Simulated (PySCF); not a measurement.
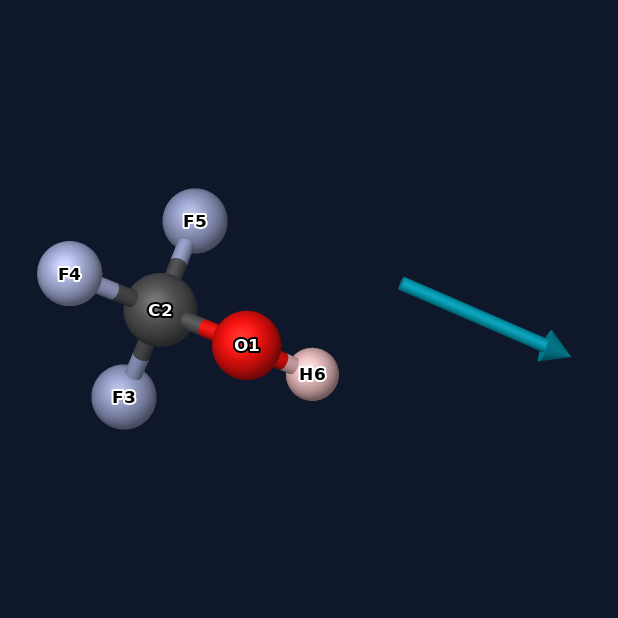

The arrow beside the molecule shows the direction of the dipole moment, from the negative to the positive end (its length means nothing). Computed geometry: PBE0-D3(BJ)/def2-SVP optimisation. No frequency run is at hand to confirm it as a minimum. Method: ωB97X-D/pcSseg-2, gas phase (PySCF 2.14.0).

Q: How large is the dipole moment?

A: 1.99 D; it points from the side of F4 to the side of H6 (the outermost atoms at the two ends).

Time and hardware: the wB97X-D/pcSseg-2 NMR shielding run behind this (6 atoms in its input) took 21 s of wall time on one thread of Arm Neoverse N1, with a peak memory of 0.75 GiB. The host was shared with other jobs, which can slow a run.
